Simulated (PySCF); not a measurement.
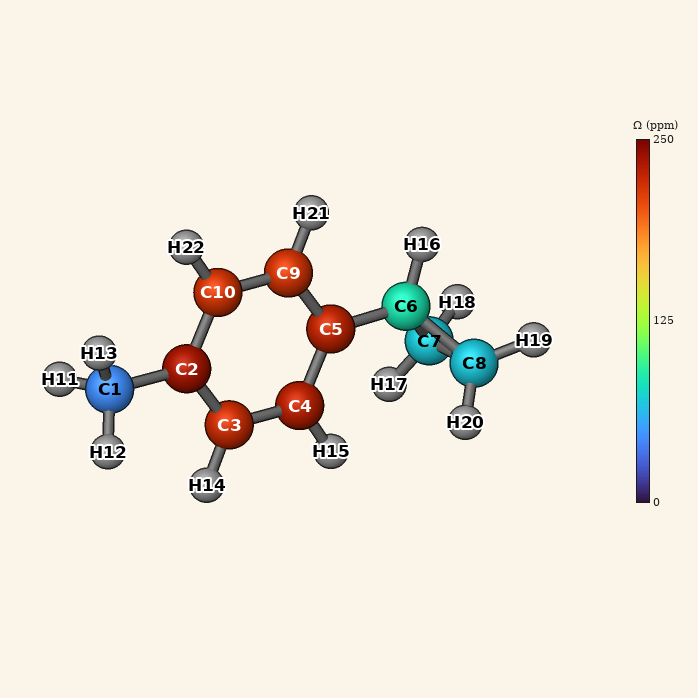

The C atoms are coloured by the span of their shielding tensor. Computed geometry: PBE0-D3(BJ)/def2-SVP optimisation. No frequency run is at hand to confirm it as a minimum. Level of theory: GIAO PBE0/pcSseg-1 NMR shielding, non-relativistic, IEF-PCM dichloromethane (PySCF 2.14.0). Principal shieldings σ11 ≤ σ22 ≤ σ33, span Ω = σ33 − σ11, skew κ = 3(σiso − σ22)/Ω.

Give the shielding tensors of the C atoms.

```json
{"atom": "C1", "σ11": "142.2", "σ22": "156.1", "σ33": "188.8", "σiso": "162.3", "Ω": "46.6", "κ": "0.40"}
{"atom": "C2", "σ11": "−58.3", "σ22": "14.6", "σ33": "175.1", "σiso": "43.8", "Ω": "233.4", "κ": "0.38"}
{"atom": "C3", "σ11": "−56.9", "σ22": "42.7", "σ33": "162.5", "σiso": "49.4", "Ω": "219.4", "κ": "0.09"}
{"atom": "C4", "σ11": "−47.6", "σ22": "44.5", "σ33": "179.6", "σiso": "58.8", "Ω": "227.3", "κ": "0.19"}
{"atom": "C5", "σ11": "−53.1", "σ22": "−8.7", "σ33": "171.1", "σiso": "36.5", "Ω": "224.2", "κ": "0.60"}
{"atom": "C6", "σ11": "136.5", "σ22": "146.2", "σ33": "221.6", "σiso": "168.1", "Ω": "85.1", "κ": "0.77"}
{"atom": "C7", "σ11": "135.9", "σ22": "171.7", "σ33": "205.4", "σiso": "171.0", "Ω": "69.5", "κ": "−0.03"}
{"atom": "C8", "σ11": "136.0", "σ22": "171.7", "σ33": "205.3", "σiso": "171.0", "Ω": "69.3", "κ": "−0.03"}
{"atom": "C9", "σ11": "−56.6", "σ22": "49.9", "σ33": "158.5", "σiso": "50.6", "Ω": "215.2", "κ": "0.01"}
{"atom": "C10", "σ11": "−54.0", "σ22": "43.8", "σ33": "161.3", "σiso": "50.4", "Ω": "215.3", "κ": "0.09"}
```

Shieldings and span in ppm.

Cost: the PBE0/pcSseg-1 NMR shielding run behind this (22 atoms in its input) took 64 s of wall time on one thread (processor not recorded).
